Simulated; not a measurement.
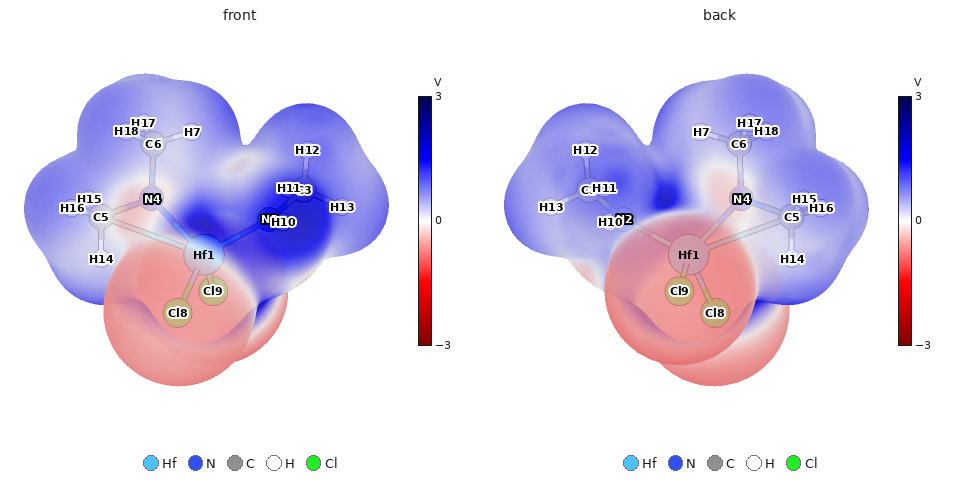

The picture shows: C₃H₁₀Cl₂HfN₂. The molecular electrostatic potential painted on the density surface at 0.002 e/bohr³, seen from the front and from behind; the colour scale runs from red (negative) to blue (positive).

The reactant side of a reaction path; geometry: PBE0-D4/def2-TZVP; core potentials replace the inner electrons of Hf.

These are results of an electronic-structure code, RKS PBE0-D4/def2-TZVPP, not measurements.

```xyz
18

Hf    0.3070   -1.3445   -0.0361
N     1.3380   -0.4897   -1.5290
C     0.7910    0.1411   -2.7160
N    -0.3950    0.1766    1.0635
C    -1.1872   -0.2488    2.1976
C    -0.2859    1.6076    0.9542
H     0.3175    1.8779    0.0863
Cl    1.7617   -2.6480    1.3054
Cl   -1.5769   -2.5071   -0.8956
H     2.3507   -0.4921   -1.5385
H    -0.3019    0.1034   -2.6920
H     1.0779    1.1962   -2.7899
H     1.1078   -0.3642   -3.6347
H    -1.2495   -1.3445    2.2514
H    -2.2180    0.1249    2.1352
H    -0.7516    0.0920    3.1462
H    -1.2735    2.0777    0.8461
H     0.1879    2.0418    1.8457
```

### Where is the surface potential most negative and most positive?

The most negative region (about −0.7 V, or −16 kcal/mol for a unit charge) lies over Cl8 and Cl9, the most positive (about +1.9 V, or +44 kcal/mol for a unit charge) over Hf1 and H10.

Run time: a run of the PBE0-D4/def2-TZVPP calculation behind this (18 atoms in its input) took 8 s of wall time on one NVIDIA H100 GPU, with 4 threads of AMD EPYC 7R13. Launch command: `dft run in.yaml --threads 4 --pin off --events-out ev --progress --plain --max-ram 66560MiB --backend cuda --devices 0, --max-vram 37GiB`. The host and GPU were shared, so the time is rough. The program was a development build.
